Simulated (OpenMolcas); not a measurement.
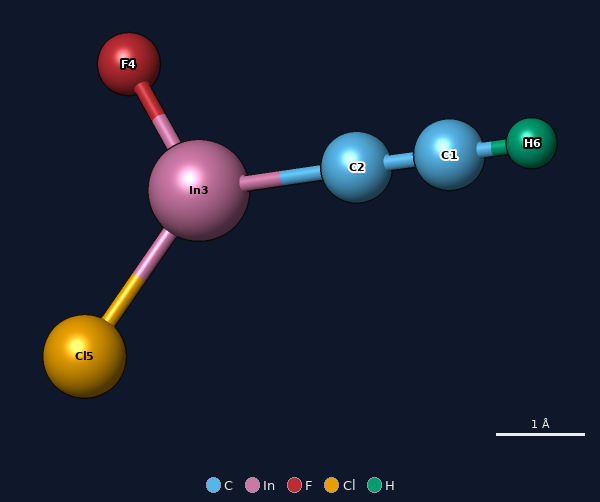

Figure 1. The structure (ball-and-stick view, seen at an oblique angle; atoms are numbered from 1 in the order of the input). Sticks mark near contacts. Bond lengths as drawn: Cl–In 2.29 Å, C–C 1.21 Å, C–H 1.07 Å, C–In 2.05 Å and F–In 1.93 Å.

# Excited-state calculation, with input and output: C2HClFIn

System: C2HClFIn, SMILES C#[C][In]([F])[Cl].
Method: CASPT2/ANO-R1, sfX2C (OpenMolcas 26.06).

The run did not end well. The geometry comes from this level: PBE0-D4/def2-TZVP.

**The input**
```
>>> EXPORT MOLCAS_PRINT=2

&GATEWAY
 Coord
 6
 angstrom
 C        1.088300       0.340300       1.700800
 C        0.438900       0.120100       0.708700
 In      -0.655800      -0.235700      -0.984700
 F       -1.773600      -1.806600      -1.123700
 Cl      -0.759200       1.049500      -2.880900
 H        1.661500       0.532400       2.579900
 Basis=ANO-R1
 Group=NoSym
 RICD

&SEWARD

&RASSCF
 FileOrb=$CurrDir/step2.RasOrb
 Spin=1
 Nactel=6 0 0
 Inactive=41
 Ras2=5
 CIRoot=5 5 1
 OrbListing=Nothing
 OrbAppear=Compact

&CASPT2
 Multistate=all
```

Machine: 1 thread of Intel Xeon @ 2.50GHz (Skylake/Cascade Lake), 176 GiB of memory available, shared host.

Launched with:
```bash
export MOLCAS_MEM=2
pymolcas step6.inp > step6.log
```

**Output**
```
--- Start Module: gateway ---

                                              &GATEWAY

                       available to each process: 2.0 MB of memory, 1 thread

---------------------------------------------------------------------------------------------
  Nr.	 Label		Type		Offset		Length	   Atime	  Address
---------------------------------------------------------------------------------------------
  1	FILETABL    	CHAR	-41845416309336	       26929           5	[0x555570fda0b0]
  2	DBSC        	CHAR	    -297833208	     1456001          58	[0x7b644469c010]
---------------------------------------------------------------------------------------------
Maximal available memory for Molcas = 517070
 ?mma_allo_?D: error: out-of-memory
 label: Shells
  available (kB):          517
  required  (kB):          792

--- Stop Module: gateway /rc=-6 ---

.########################.
.# Non-zero return code #.
.########################.

    Timing: Wall=0.05 User=0.03 System=0.01
```

**What the run reported**

- outcome: ended with an error
- peak memory: 0.086 GiB

Some settings of this run were drawn to be unusual or wrong (mem set to 2 (from default)). The run ended with an error.

Timing: the OpenMolcas run behind this (6 atoms in its input) lasted 0.32 s of wall time on one thread of Intel Xeon Platinum 8259CL (Skylake/Cascade Lake). The machine was shared with other jobs.
